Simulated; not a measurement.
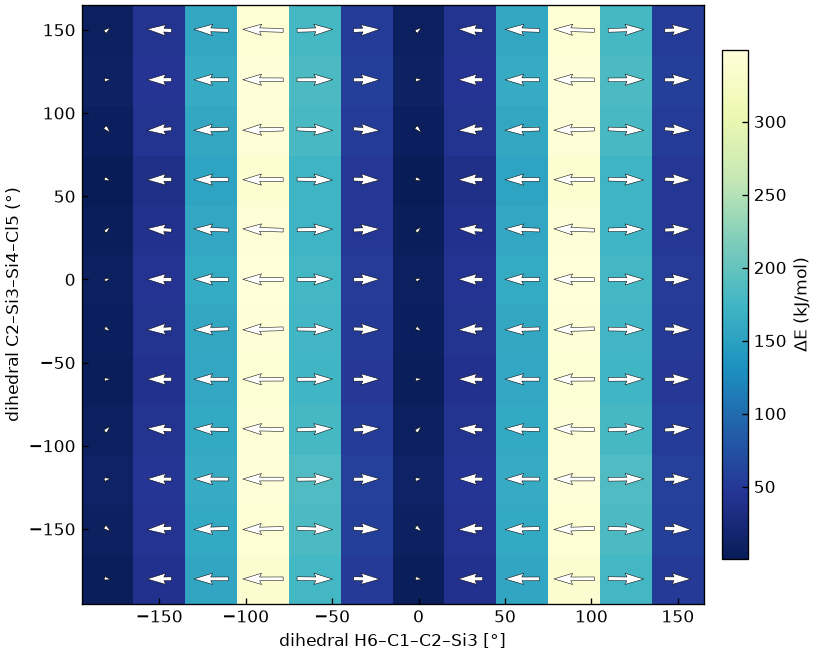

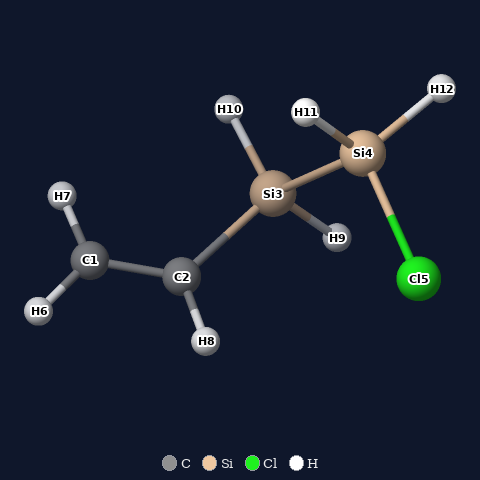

Energy landscape of C₂H₇ClSi₂, SMILES C=C[SiH2][SiH2]Cl. First axis: dihedral H6–C1–C2–Si3. Second axis: dihedral C2–Si3–Si4–Cl5. Nothing is relaxed (all other coordinates rigid). Grid: 12 × 12 points. Energies: kJ/mol, counted from the relaxed molecule at the same level. Energies and slopes of some neighbouring points disagree (a jump in structure or state, or too coarse a mesh). The dihedral twists a double bond; near 90° a spin-restricted reference is unreliable. Level of theory: RKS PBE-D4/def2-SVP.

In the figure: one coloured cell a grid point, arrows along the force (downhill), their lengths compressed. The second picture is the structure at the lowest point.

Describe this landscape.

Answer. The lowest grid point is at dihedral H6–C1–C2–Si3 = −180°, dihedral C2–Si3–Si4–Cl5 = 60°, 0.44 kJ/mol from the relaxed molecule at the same level. The same energy is found at dihedral H6–C1–C2–Si3 = 0°, dihedral C2–Si3–Si4–Cl5 = 60°. Some other grid points that lie below all their computed neighbours, which need not make them true minima: dihedral H6–C1–C2–Si3 = 0°, dihedral C2–Si3–Si4–Cl5 = −60° (2.4 kJ/mol higher); dihedral H6–C1–C2–Si3 = −180°, dihedral C2–Si3–Si4–Cl5 = −60° (2.4 kJ/mol higher). The highest grid point, dihedral H6–C1–C2–Si3 = −90°, dihedral C2–Si3–Si4–Cl5 = 0°, lies 349 kJ/mol above the lowest.

Time for the 144 points that were run: 23 min on 1 thread of Arm Neoverse N1, on a shared host.
